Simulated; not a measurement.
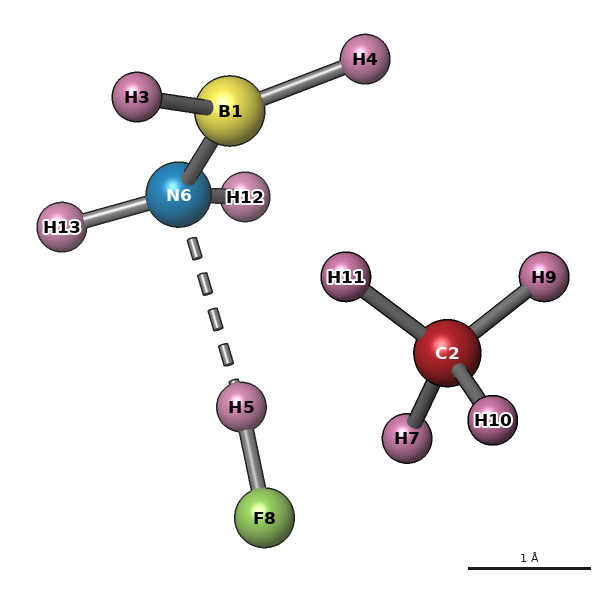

Broken lines mark hydrogen bonds. The computed structure is the end point of a PBE0-D4/def2-TZVP optimisation.

Tabulate the hydrogen bonds (donors O, N, F, S, Cl) with their geometry.

| D–H···A | D–H (Å) | H···A (Å) | angle (°) | kind |
| --- | --- | --- | --- | --- |
| F8–H5···N6 | 0.94 | 1.89 | 170 | intermolecular |

The PBE0-D4/def2-TZVP run behind this (13 atoms in its input) needed 4.2 min of wall time on 4 threads of Intel Xeon at 2.5 GHz. The host was shared, and the program was a development build.
